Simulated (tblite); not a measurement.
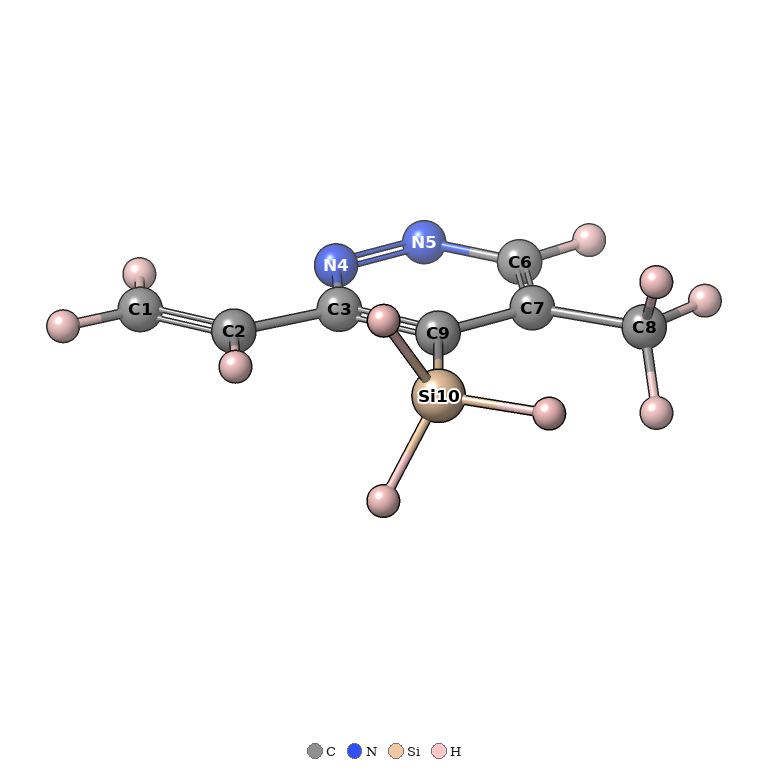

Distant atoms are faded towards the background colour. Computed geometry: GFN2-xTB optimisation. A GFN2-xTB frequency run at this geometry shows a minimum.

What is the conformation of the ring C3–N4–N5–C6–C7–C9?

It is planar. The Cremer–Pople amplitude Q is 0.00 Å.

Give the torsion angles round the ring, beginning with the bond from its second to its third atom.

0°, 0°, 0°, 0°, 0°, 0°.
